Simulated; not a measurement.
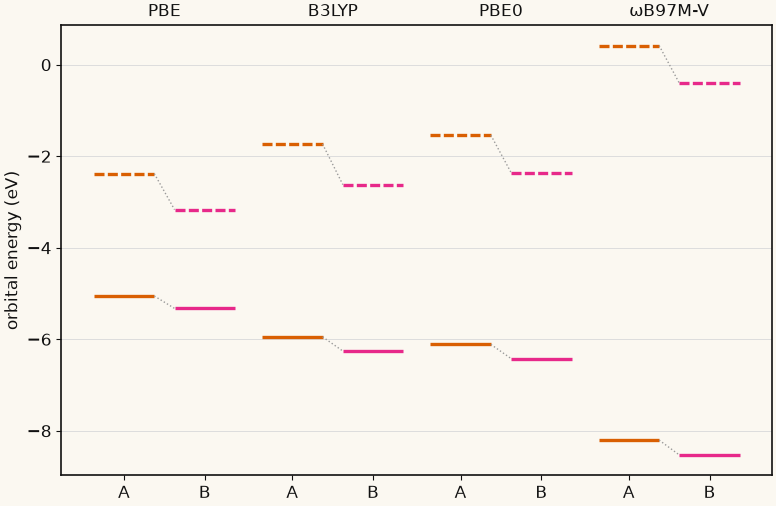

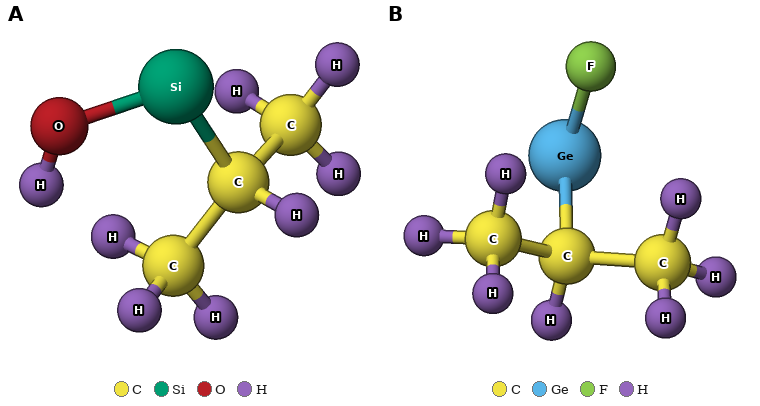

One change: A, C₃H₈OSi (SMILES CC(C)[Si]O), becomes B, C₃H₇FGe (SMILES C[CH](C)[Ge][F]). SiHO (bound through Si) on C is replaced by GeF (bound through Ge). HOMO (solid) and LUMO (dashed) computed in def2-TZVPP at PBE0-D4/def2-TZVP geometries, both minima by their frequencies, gas phase. Empty levels above zero depend strongly on the basis.

What does the change do to HOMO and LUMO?

Answer. PBE: the HOMO falls by 0.27 eV, the LUMO falls by 0.79 eV, and the separation goes from 2.67 to 2.16 eV. B3LYP: the HOMO falls by 0.31 eV, the LUMO falls by 0.88 eV, and the separation goes from 4.21 to 3.64 eV. PBE0: the HOMO falls by 0.31 eV, the LUMO falls by 0.82 eV, and the separation goes from 4.57 to 4.06 eV. ωB97M-V: the HOMO falls by 0.32 eV, the LUMO falls by 0.82 eV, and the separation goes from 8.62 to 8.12 eV.

Do the functionals agree on the effect?

Answer. They agree on the direction for both levels; the HOMO shift lies between −0.32 and −0.27 eV and the LUMO shift between −0.88 and −0.79 eV, while the separations themselves differ by up to 6.0 eV between functionals.

Note: one conformer of each flexible molecule.
